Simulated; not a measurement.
# Where the states of liquid K₂CO₃ at 1100 K lie

Liquid K₂CO₃ at 1100 K. The cell, 96 atoms, is a snapshot of molecular dynamics with a classical force field. Calculated with the PBE functional (a plane-wave cutoff of 420 eV and the Γ point alone). The curves show what each element contributes.

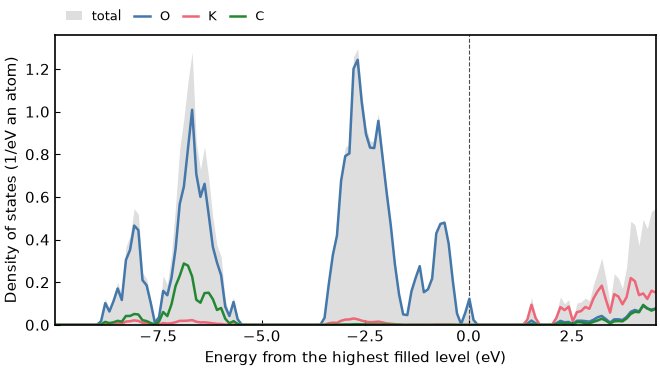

Filled and empty levels are 1.5 eV apart. Only the Γ point was run; other k-points may narrow this a little. The uppermost 1.5 eV of filled states are almost all O p. The coloured curves come from projections on atomic orbitals, which miss part of the empty states. The lone peak at 1.5 eV is a single level: the Γ point catches only the bottom of that band, and more k-points would fill the empty stretch above it. Gaps from PBE are as a rule too small. This cell is one sample of the disorder; single levels at the edges of the gap, and with them its width, differ from sample to sample.

The run (SCF and DOS, PBE, K2CO3, 96 atoms, k-mesh 1×1×1, cutoff 420 eV) took 63 s on 4 threads of Arm Neoverse N1, shared host.
